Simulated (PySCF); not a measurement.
```yaml
atoms:
  - { symbol: C, position_ang: [4.2704, 0.5612, 0.5301] }
  - { symbol: C, position_ang: [3.1023, 0.2901, 0.4728] }
  - { symbol: C, position_ang: [1.7252, -0.0323, 0.4083] }
  - { symbol: N, position_ang: [1.3392, -1.2357, 0.8818] }
  - { symbol: C, position_ang: [0.0644, -1.5004, 0.8068] }
  - { symbol: C, position_ang: [-0.8252, -0.5534, 0.2551] }
  - { symbol: S, position_ang: [-2.5273, -0.8755, 0.1418] }
  - { symbol: C, position_ang: [-3.0929, 0.6684, -0.6229] }
  - { symbol: N, position_ang: [-0.3647, 0.6125, -0.1876] }
  - { symbol: N, position_ang: [0.9040, 0.8698, -0.1108] }
  - { symbol: H, position_ang: [5.2915, 0.7988, 0.5799] }
  - { symbol: H, position_ang: [-0.2777, -2.4576, 1.1766] }
  - { symbol: H, position_ang: [-4.1671, 0.5776, -0.7431] }
  - { symbol: H, position_ang: [-2.6025, 0.7864, -1.5835] }
  - { symbol: H, position_ang: [-2.8437, 1.4980, 0.0304] }
```

Geometry: GFN2-xTB.

These are results of PBE0/pcSseg-1, SCF density, gas phase, non-relativistic (PySCF), not measurements.

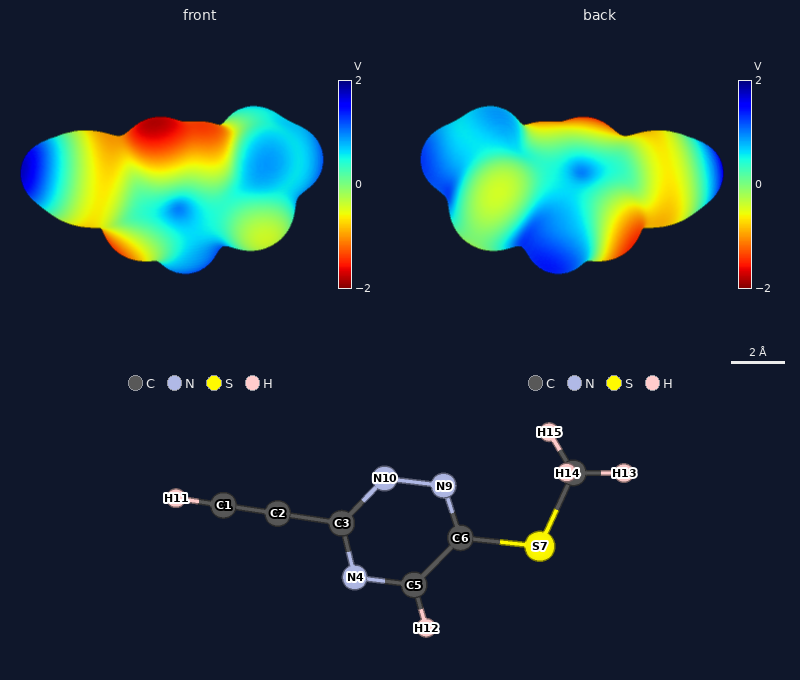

C$_{6}$H$_{5}$N$_{3}$S (SMILES C#Cc1ncc(SC)nn1). The molecular electrostatic potential painted on the density surface at 0.002 e/bohr³, seen from the front and from behind; red is negative and blue positive. The bare structure is drawn below in the same view.

Question: Where is the surface potential most negative and most positive?

Answer: The most negative region (about −1.8 V) lies over N10, the most positive (about +1.7 V) over H11. N10 is a likely acceptor of a hydrogen bond.

Question: How polar is the molecule by this calculation?

Answer: Its dipole moment is 1.69 D.

Run time: the PBE0/pcSseg-1 NMR shielding run behind this (15 atoms in its input) took 1.9 min of wall time on one thread (processor not recorded).
